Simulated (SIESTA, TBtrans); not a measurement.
# Green-function transport: 7 atomic layers of Si(001) between NiSi2(001) leads (relaxed at zero bias, lead layers held), part 2 of 3

Which level of theory is enough for the transmission of 7 atomic layers of Si(001) between NiSi2(001) leads (relaxed at zero bias, lead layers held)? The current runs along the third cell vector; the first and last atoms are layers of the leads.

SIESTA 5.4.2 and TBtrans 5.4.2; PBE, numerical atomic orbitals (DZP), PseudoDojo norm-conserving files converted to PSML; other levels are named step by step (the session's first sound run).

So far. Step 2 (Relaxing the channel): The path lists 4 of the run's 5 geometries; the energy of the last one is missing from the table. From the first geometry to the last the energy changes by -0.248 eV. Step 3 (The electrode): SIESTA lists orbital radii in bohr. The longest on the lead's atoms, 6.84 bohr, is 3.62 Å, so two such orbitals overlap up to 7.24 Å; the nearest atoms of layers two apart are 12.39 Å apart. The projectors of the pseudopotentials let the Hamiltonian reach a little farther than the overlap.

## 4. Self-consistent junction, 0 V, case PBE, DZP, periodic

This step: PBE, numerical atomic orbitals (DZP), PseudoDojo norm-conserving files converted to PSML; periodic run of the junction (SIESTA 5.4.2).

System of this step: 7 atomic layers of Si(001) between NiSi2(001) leads as built, then relaxed. The cell holds 45 atoms: 12 Ni and 33 Si. Cell: a = 3.847 Å, b = 3.847 Å, c = 43.805 Å, α = 90.0°, β = 90.0°, γ = 90.0°. Regions: left electrode layer, 12 atoms (4 Ni and 8 Si); scattering region, 21 atoms (4 Ni and 17 Si); right electrode layer, 12 atoms (4 Ni and 8 Si). The structure's axis is c.

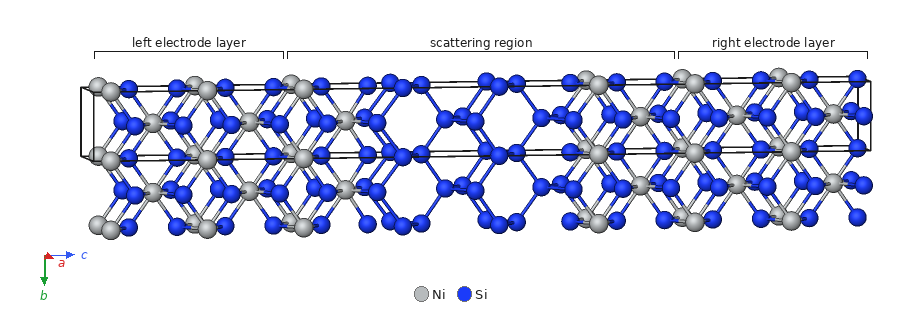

The cell of this step (nickel light grey, silicon blue). 1×2×1 cells are drawn. Some periodic images of atoms are drawn too.

The junction runs as a periodic cell, and its Hamiltonian is saved for the transmission.

File DEV.fdf:

```
SystemLabel DEV
NumberOfAtoms 45
NumberOfSpecies 2
%block ChemicalSpeciesLabel
  1 28 Ni
  2 14 Si
%endblock ChemicalSpeciesLabel
LatticeConstant 1.0 Ang
%block LatticeVectors
  3.846661 0.000000 0.000000
  0.000000 3.846661 0.000000
  0.000000 0.000000 43.805500
%endblock LatticeVectors
AtomicCoordinatesFormat Ang
%block AtomicCoordinatesAndAtomicSpecies
  0.000000 0.000000 0.680000 1
  1.923330 0.000000 2.040000 2
  0.000000 1.923330 2.040000 2
  1.923330 1.923330 3.400000 1
  1.923330 0.000000 4.760000 2
  0.000000 1.923330 4.760000 2
  0.000000 0.000000 6.120000 1
  1.923330 0.000000 7.480000 2
  0.000000 1.923330 7.480000 2
  1.923330 1.923330 8.840000 1
  1.923330 0.000000 10.200000 2
  0.000000 1.923330 10.200000 2
  -0.000000 -0.000000 11.553438 1
  1.923330 0.000002 12.894944 2
  -0.000000 1.923330 12.899054 2
  1.923330 1.923331 14.261193 1
  1.923330 -0.000000 15.508320 2
  -0.000000 1.923330 15.688940 2
  -0.000000 -0.000000 17.138363 2
  1.923330 -0.000000 18.534036 2
  1.923330 1.923330 19.878376 2
  -0.000000 1.923330 21.222790 2
  -0.000000 -0.000000 22.567209 2
  1.923330 -0.000000 23.911558 2
  1.923330 1.923330 25.307195 2
  1.923330 -0.000000 26.937248 2
  -0.000000 1.923330 26.756800 2
  -0.000000 -0.000000 28.184442 1
  1.923330 -0.000000 29.550842 2
  -0.000000 1.923330 29.547374 2
  1.923330 1.923330 30.893334 1
  1.923330 -0.000000 32.247669 2
  -0.000000 1.923330 32.253130 2
  0.000000 0.000000 33.605500 1
  1.923330 0.000000 34.965500 2
  0.000000 1.923330 34.965500 2
  1.923330 1.923330 36.325500 1
  1.923330 0.000000 37.685500 2
  0.000000 1.923330 37.685500 2
  0.000000 0.000000 39.045500 1
  1.923330 0.000000 40.405500 2
  0.000000 1.923330 40.405500 2
  1.923330 1.923330 41.765500 1
  1.923330 0.000000 43.125500 2
  0.000000 1.923330 43.125500 2
%endblock AtomicCoordinatesAndAtomicSpecies
XC.Functional GGA
XC.Authors PBE
PAO.BasisSize DZP
PAO.EnergyShift 0.01 Ry
PAO.SplitNorm 0.15
Mesh.Cutoff 300 Ry
ElectronicTemperature 300 K
Spin non-polarized
MaxSCFIterations 200
SCF.MustConverge true
SCF.DM.Tolerance 0.0001
SCF.H.Tolerance 0.001 eV
SCF.Mixer.Method Pulay
SCF.Mixer.Weight 0.05
SCF.Mixer.History 10
WriteMullikenPop 1
%block kgrid.MonkhorstPack
  8 0 0 0.0
  0 8 0 0.0
  0 0 2 0.0
%endblock kgrid.MonkhorstPack
%block TS.Elecs
  Left
  Right
%endblock TS.Elecs
%block TS.Elec.Left
  HS ELEC.TSHS
  DM-init bulk
  chemical-potential Left
  semi-inf-direction -A3
  electrode-position 1
  bulk true
  Eta 0.0001 eV
  Out-of-core true
  tbt.Out-of-core false
%endblock TS.Elec.Left
%block TS.Elec.Right
  HS ELEC.TSHS
  DM-init bulk
  chemical-potential Right
  semi-inf-direction +A3
  electrode-position end -1
  bulk true
  Eta 0.0001 eV
  Out-of-core true
  tbt.Out-of-core false
%endblock TS.Elec.Right
%block TS.ChemPots
  Left
  Right
%endblock TS.ChemPots
%block TS.ChemPot.Left
  mu V/2
  contour.eq
    begin
      C-Left
      T-Left
    end
%endblock TS.ChemPot.Left
%block TS.Contour.C-Left
  part circle
  from -130.0 eV + V/2 to -10 kT + V/2
  points 40
  method g-legendre
%endblock TS.Contour.C-Left
%block TS.Contour.T-Left
  part tail
  from prev to inf
  points 10
  method g-fermi
%endblock TS.Contour.T-Left
%block TS.ChemPot.Right
  mu -V/2
  contour.eq
    begin
      C-Right
      T-Right
    end
%endblock TS.ChemPot.Right
%block TS.Contour.C-Right
  part circle
  from -130.0 eV - V/2 to -10 kT - V/2
  points 40
  method g-legendre
%endblock TS.Contour.C-Right
%block TS.Contour.T-Right
  part tail
  from prev to inf
  points 10
  method g-fermi
%endblock TS.Contour.T-Right
TS.Elecs.Neglect.Principal true
TS.Contours.Eq.Pole 2.5 eV
%block TS.Contours.nEq
  neq
%endblock TS.Contours.nEq
%block TS.Contour.nEq.neq
  part line
  from -|V|/2 - 5 kT to |V|/2 + 5 kT
  delta 0.02 eV
  method mid-rule
%endblock TS.Contour.nEq.neq
Diag.ParallelOverK true
SaveElectrostaticPotential true
DM.UseSaveDM true
SolutionMethod diagon
TS.HS.Save true
```

Command:

```console
$ OMP_NUM_THREADS=1 mpirun -n 4 siesta DEV.fdf > periodic.scf0.out
```

Log:

```text
[set-up: chosen lines alone; mixer, timer, moment and ruler lines and repeats of a warning are left out throughout]
                           *  WELCOME TO SIESTA  *
reinit: Reading from file DEV.fdf
reinit: System Label: DEV
Semicore shell(s) with  8 electrons included in the valence for Ni
# WARNING: This information might be incomplete!
siesta: System type = bulk
initatomlists: Number of atoms, orbitals, and projectors:     45   657   810
redata: Spin configuration                          = none
redata: Mesh Cutoff                                 =   300.0000 Ry
redata: Max. number of SCF Iter                     =      200
Total number of electrons:   348.000000
siesta: k-grid: Number of k-points = 77
Attempting to read DM from file... Failed...
InitMesh: MESH = 48 x 48 x 480 = 1105920
InitMesh: Mesh cutoff (required, used) =   300.000   331.839 Ry
[...]
iscf     Eharris(eV)        E_KS(eV)     FreeEng(eV)     dDmax    Ef(eV) dHmax(eV)
   scf:    1   -56070.071432   -57794.941062   -57794.976547  1.703681 -2.753984154.418059
   scf:    2    72959.949486   -16815.631718   -16815.695184  1.631563 -3.726969**********
   scf:    3   -55765.361472   -58355.072190   -58355.111010  1.766654 -3.355902 94.837874
   scf:    4   -58537.896904   -58497.518673   -58497.551281  0.218794 -3.205687 43.827083
   scf:    5   -58558.828571   -58557.857985   -58557.885939  0.120007 -3.472741 25.749590
   scf:    6   -58541.191802   -58558.573829   -58558.600279  0.047567 -3.522497 30.216249
   scf:    7   -58571.815904   -58570.746692   -58570.767351  0.068691 -3.682949 21.736373
   scf:    8   -58578.969829   -58575.280341   -58575.303632  0.013652 -3.710784 15.309347
   scf:    9   -58580.544281   -58578.361085   -58578.389357  0.010413 -3.728450  8.387469
   scf:   10   -58578.328982   -58579.555597   -58579.594457  0.016151 -3.746618  3.743876
   scf:   11   -58579.107029   -58579.677576   -58579.711336  0.013329 -3.741046  3.246724
   scf:   12   -58579.977297   -58579.832652   -58579.867321  0.019157 -3.743836  2.918039
   scf:   13   -58580.116605   -58580.024855   -58580.062044  0.012651 -3.749030  0.522548
   scf:   14   -58580.071380   -58580.057759   -58580.094643  0.017870 -3.750918  1.242352
   scf:   15   -58580.101019   -58580.095427   -58580.133689  0.007270 -3.752830  0.188406
   scf:   16   -58580.103069   -58580.099840   -58580.138000  0.003710 -3.752676  0.103483
   scf:   17   -58580.102808   -58580.101595   -58580.139914  0.003567 -3.752696  0.032287
   scf:   18   -58580.101952   -58580.101806   -58580.140153  0.000671 -3.752605  0.060744
   scf:   19   -58580.102230   -58580.102070   -58580.140350  0.000501 -3.752361  0.028932
   scf:   20   -58580.102236   -58580.102165   -58580.140450  0.000474 -3.752148  0.016013
   scf:   21   -58580.102215   -58580.102192   -58580.140480  0.000121 -3.752003  0.009218
   scf:   22   -58580.102243   -58580.102219   -58580.140497  0.000076 -3.751891  0.010606
   scf:   23   -58580.102225   -58580.102223   -58580.140505  0.000165 -3.751841  0.009067
   scf:   24   -58580.102270   -58580.102247   -58580.140521  0.000095 -3.751738  0.004639
   scf:   25   -58580.102273   -58580.102260   -58580.140529  0.000055 -3.751660  0.002868
   scf:   26   -58580.102282   -58580.102271   -58580.140534  0.000049 -3.751578  0.001985
   scf:   27   -58580.102282   -58580.102277   -58580.140537  0.000034 -3.751507  0.001465
   scf:   28   -58580.102283   -58580.102280   -58580.140538  0.000035 -3.751462  0.001296
   scf:   29   -58580.102281   -58580.102281   -58580.140538  0.000012 -3.751444  0.001081
   scf:   30   -58580.102282   -58580.102281   -58580.140539  0.000011 -3.751430  0.000863
SCF Convergence by DM+H criterion
max |DM_out - DM_in|         :     0.0000107179
max |H_out - H_in|      (eV) :     0.0008625969
SCF cycle converged after 30 iterations
[...]
siesta: E_KS(eV) =           -58580.1023
[...]
Max    0.422244    constrained
[...]
siesta: Final energy (eV):
siesta:  Band Struct. =   -9760.111413
siesta:       Kinetic =   27221.587327
siesta:       Hartree =   88458.920234
siesta:         Edftu =       0.000000
siesta:       Eso     =       0.000000
siesta:    Ext. field =       0.000000
siesta:         Exch. =   -7875.584086
siesta:         Corr. =    -544.567397
siesta:     Bulk bias =       0.000000
siesta:   Exch.-corr. =   -8420.151483
siesta:  Ion-electron = -205149.269867
siesta:       Ion-ion =   39308.811508
siesta:       Ekinion =       0.000000
siesta: D3 dispersion =       0.000000
siesta:         Total =  -58580.102281
siesta:         Fermi =      -3.751430
[...]
WARNING: BASIS_ENTHALPY and BASIS_HARRIS_ENTHALPY files are deprecated. They will be removed in future releases.
[...]
Job completed
Job completed
```

The job ended after 10 min (4 MPI ranks of Arm Neoverse V2, shared host; peak memory 1.9 GiB).

This step gave:

```
free energy  : -58580.1405 eV
Fermi energy : -3.751 eV
orbitals     : 657
lead step    : -0.004434 eV
```

This run is periodic; the leads' self-energies come in only at the next step. Counted from each run's Fermi level, the end layer's on-site energies lie 0.0044 eV from those of the bulk electrode, a small step on average. The largest force on an atom between the electrode layers is 0.42 eV/Å.

## 5. T(E) at 0 V, case PBE, DZP, periodic

This step: PBE, numerical atomic orbitals (DZP), PseudoDojo norm-conserving files converted to PSML; Hamiltonian of the periodic cell between leads' self-energies (TBtrans 5.4.2).

With the Hamiltonian fixed, the transmission follows on an energy grid along the real axis; no further self-consistency is needed.

File TBT.fdf:

```
TS.Voltage 0 eV
TBT.HS DEV.TSHS
%block TBT.k
  14 0 0 0.0
  0 14 0 0.0
  0 0 1 0.0
%endblock TBT.k
%block TBT.Contour.line
  from -1.02 eV to 1.02 eV
  delta 0.04 eV
  method mid-rule
%endblock TBT.Contour.line
TBT.T.Bulk true
TBT.DOS.Gf true
TBT.T.Eig 0
TBT.Elecs.Eta 0.0001 eV
%include DEV.fdf
```

Command:

```console
$ OMP_NUM_THREADS=1 mpirun -n 4 tbtrans TBT.fdf > periodic.tbt0.out
```

Log:

```text
[set-up: chosen lines alone; mixer, timer, moment and ruler lines and repeats of a warning are left out throughout]
                           *  WELCOME TO TBtrans  *
reinit: Reading from file TBT.fdf
reinit: System Label: DEV
tbt: Number of transport k-points = 100
tbt: Electronic temperature (reference)             =  300.0000 K
tbt: No applied bias
tbt:           >> Electrodes <<
tbt: >> Left
tbt:   Chemical shift                               =    0.000000 eV
tbt:   Electronic temperature                       =  300.000000 K
tbt:   Electrode self-energy imaginary Eta          =  0.1000E-03 eV
tbt: >> Right
tbt:   Chemical shift                               =    0.000000 eV
tbt:   Electronic temperature                       =  300.000000 K
tbt:   Electrode self-energy imaginary Eta          =  0.1000E-03 eV
ts:              >> TBtrans contour <<
 Left principal cell is perfect!
 Right principal cell is perfect!
Region (21): [A]-device
  [ 13 -- 33 ]
  [ 1 -- 12 ]
  [ 13 -- 19 ]
  [ 34 -- 45 ]
Region (3): [TRI] device region
tbt: [memory] sum of electrode and sparse: 25.665 MB
tbt: Estimated file size of DEV.TBT.nc: 12.851 MB
[...]
Currents (ensure entire Fermi function window):
Left -> Right, V [V] / I [A]:  0.00000     V /  0.00000     A
Left -> Right, V [V] / P [W]:  0.00000     V /  0.00000     W
```

Elapsed: 8.5 min, on 4 MPI ranks; peak memory 0.3 GiB.

This step gave:

- transmission at the Fermi level: 0.1324
- open channels of the lead: 0.9840
- conductance: 0.1342 G₀
- conductance per area: 7.03e13 S/m²

One spin. Table of transmission by energy, zero at the Fermi level:

```
energy (eV)  transmission
     -1.000         0.178
     -0.880         0.158
     -0.760         0.148
     -0.640         0.117
     -0.520         0.101
     -0.400         0.107
     -0.280         0.107
     -0.160         0.122
     -0.080         0.168
     -0.040         0.124
      0.000         0.132
      0.040         0.138
      0.160         0.170
      0.280         0.149
      0.400         0.188
      0.520         0.229
      0.600         0.269
      0.640         0.243
      0.760         0.249
      0.880         0.325
      1.000         0.422
```

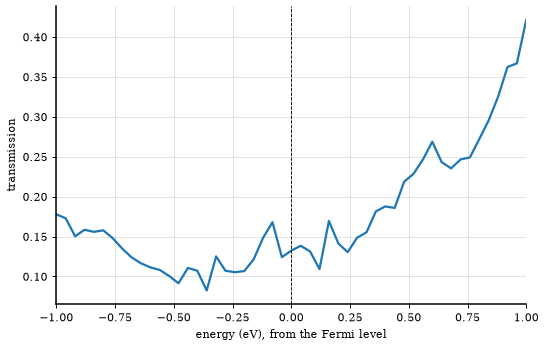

Transmission, plotted against energy.

At the mean Fermi level; k in fractions of b1, b2. Transmission by k, the first 40 of 100 rows:

```
      k1       k2    weight         t
 -0.4286        0    0.0102  2.04e-11
 -0.3571        0    0.0102   8.16e-5
 -0.2857        0    0.0102  0.001448
 -0.2143        0    0.0102   0.09363
 -0.1429        0    0.0102    0.1033
-0.07143        0    0.0102    0.2196
       0        0  0.005102    0.5033
     0.5        0  0.005102  1.49e-11
 -0.4286  0.07143    0.0102   1.14e-9
 -0.3571  0.07143    0.0102  1.63e-10
 -0.2857  0.07143    0.0102  0.002721
 -0.2143  0.07143    0.0102   0.02661
 -0.1429  0.07143    0.0102   0.05773
-0.07143  0.07143    0.0102    0.2791
       0  0.07143    0.0102    0.2145
 0.07143  0.07143    0.0102    0.2791
  0.1429  0.07143    0.0102   0.05773
  0.2143  0.07143    0.0102   0.02661
  0.2857  0.07143    0.0102  0.002721
  0.3571  0.07143    0.0102  1.63e-10
  0.4286  0.07143    0.0102   1.14e-9
     0.5  0.07143    0.0102  9.85e-10
 -0.4286   0.1429    0.0102  6.53e-10
 -0.3571   0.1429    0.0102   4.73e-9
 -0.2857   0.1429    0.0102   4.96e-9
 -0.2143   0.1429    0.0102   0.04445
 -0.1429   0.1429    0.0102   0.07853
-0.07143   0.1429    0.0102   0.06092
       0   0.1429    0.0102   0.09687
 0.07143   0.1429    0.0102   0.06092
  0.1429   0.1429    0.0102   0.07853
  0.2143   0.1429    0.0102   0.04445
  0.2857   0.1429    0.0102   4.96e-9
  0.3571   0.1429    0.0102   4.73e-9
  0.4286   0.1429    0.0102  6.53e-10
     0.5   0.1429    0.0102  5.21e-10
 -0.4286   0.2143    0.0102  1.31e-10
 -0.3571   0.2143    0.0102  0.002301
 -0.2857   0.2143    0.0102    0.0322
 -0.2143   0.2143    0.0102    0.3584
```

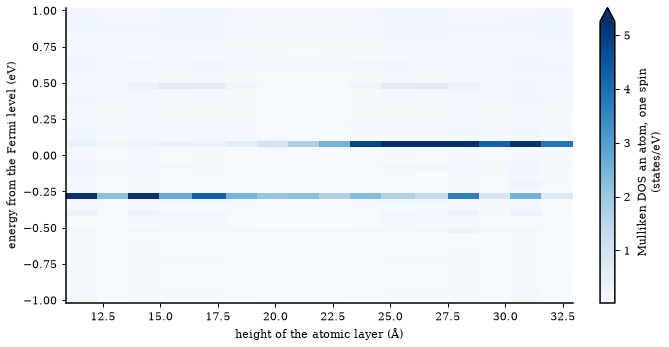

Mulliken DOS an atom, one spin over height of the atomic layer and energy from the Fermi level.

One spin. Table of open channels of the lead by energy, zero at the Fermi level:

```
energy (eV)  open channels of the lead
     -1.000                       1.24
     -0.920                       1.12
     -0.800                      0.994
     -0.720                      0.872
     -0.600                      0.954
     -0.520                      0.933
     -0.400                      0.901
     -0.320                      0.894
     -0.200                      0.923
     -0.120                      0.923
      0.000                      0.984
      0.120                       1.17
      0.200                       1.35
      0.320                       1.37
      0.400                       1.42
      0.480                       1.43
      0.600                       1.53
      0.720                       1.56
      0.800                       1.82
      0.880                       1.86
      1.000                       1.90
```

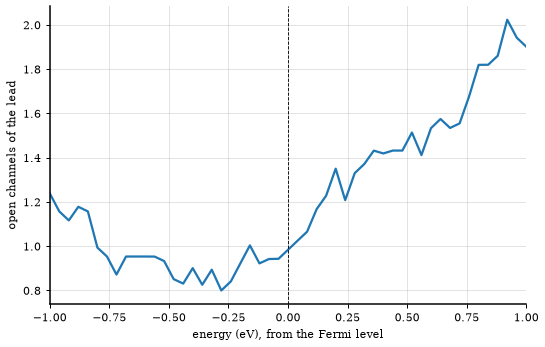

Open channels of the lead, plotted against energy.

One spin; device region. Table of density of states, device by energy, zero at the Fermi level; read off at these points:

```
energy (eV)  density of states, device (states/eV)
     -1.000                                   1.61
     -0.880                                   1.48
     -0.760                                   1.45
     -0.640                                   1.34
     -0.520                                   3.05
     -0.400                                   3.70
     -0.280                                   53.0
     -0.160                                   1.66
     -0.040                                   1.96
      0.000                                   1.84
      0.040                                   2.01
      0.080                                   62.8
      0.160                                   3.15
      0.280                                   2.45
      0.400                                   2.68
      0.520                                   2.69
      0.640                                   4.03
      0.760                                   2.97
      0.880                                   4.36
      1.000                                   3.93
```

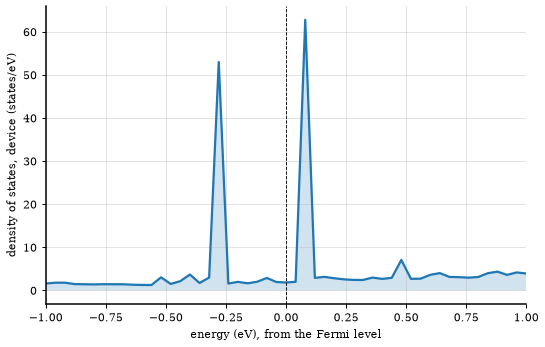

Density of states, device against energy.

The conductance is 0.134 G0. By hand: With G0 = 2e²/h = 77.48 µS, G = 0.134 × 77.48 µS = 10.4 µS, a resistance of 96.2 kΩ a cell. Per area that is a resistance of 0.0142 Ω µm², or 12.3 fΩ m² once the contact resistance of the lead's 0.9904 channels (thermal mean) is taken off.

(Continued in part 3 of 3.)

[Logs are printed without paths, hosts, clocks, repeated set-up lines and the standing remarks that a program may print on its own settings, such as how far it seeks lower states.]

[Hosts, paths, dates, database ids (printed as entryN), source tags and the programs' standing remarks are cut or masked in the printed files.]

[The hand estimate by Mott's formula is printed only where it lies within 25 % of the full integral.]
